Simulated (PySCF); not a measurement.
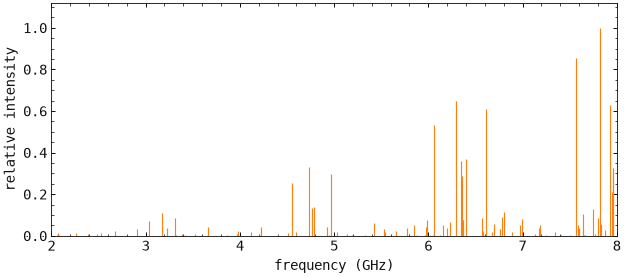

Simulated rotational absorption lines between 2 and 8 GHz at 1.5 K: rigid rotor with the equilibrium constants and dipole of one optimised conformer (PBE0-D3(BJ)/def2-SVP, PySCF), commonest isotopes; no centrifugal distortion, hyperfine structure, internal rotation or nuclear-spin weights; lines within 1 MHz of each other are summed.

**Which molecule gives this spectrum?**
A. C₇H₇NO₂, SMILES O=COCc1ccccn1
B. C₃H₅BF₃NO, SMILES [BH3-][N+]#CCOC(F)(F)F
C. SiHSCl₃ (Cl3Si(SH)), SMILES S[Si](Cl)(Cl)Cl
D. VOCl₃, SMILES [O]=[V]([Cl])([Cl])[Cl], singlet

Option A. Rotational constants A, B, C = 3.255, 0.8633, 0.7240 GHz, |μa|, |μb|, |μc| = 1.24, 0.63, 0.55 D.

Caveats: coarse grid, loose stop and no frequency check, small forces are noise and the end may be a saddle.

Timing: 4 timed runs behind this (PBE0-D3(BJ)/def2-SVP geometry optimisation; inputs of 5 to 17 atoms) needed 71 s to 6.6 min of wall time each, on one thread of AMD EPYC or Intel Xeon at 2.5 GHz. The hosts were shared with other jobs, which can slow a run.
